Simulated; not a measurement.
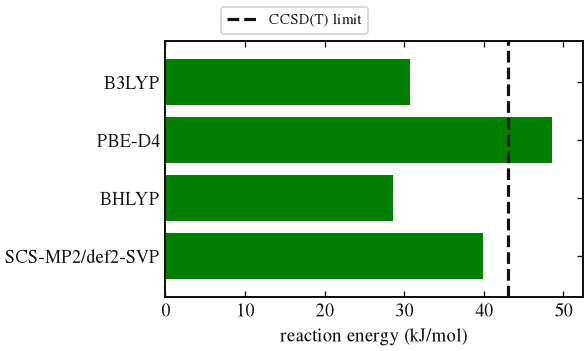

Electronic reaction energy of CH₆BNS (CB(N)S) + H₂ ([H][H]) → CH₆BN (CBN) + H₂S (S) (SMILES in brackets) at several levels (functionals in def2-TZVPP unless a basis is named), isolated molecules at PBE0-D4 triple-zeta geometries, minima by their frequencies, no zero-point or thermal terms. The line is frozen-core CCSD(T) at the basis limit (MP2 extrapolated from triple and quadruple zeta, plus CCSD(T) less MP2 in a smaller set). No dispersion term is added to B3LYP and BHLYP. The distance of SCS-MP2/def2-SVP to the limit includes basis error.

> What range do the values span, the line included?

From 28.6 kJ/mol (BHLYP) to 48.6 kJ/mol (PBE-D4).

> Which level comes closest to the line (CCSD(T) limit), and which misses most?

Closest SCS-MP2/def2-SVP (39.9 kJ/mol), against 43.1 kJ/mol; farthest BHLYP (28.6 kJ/mol).
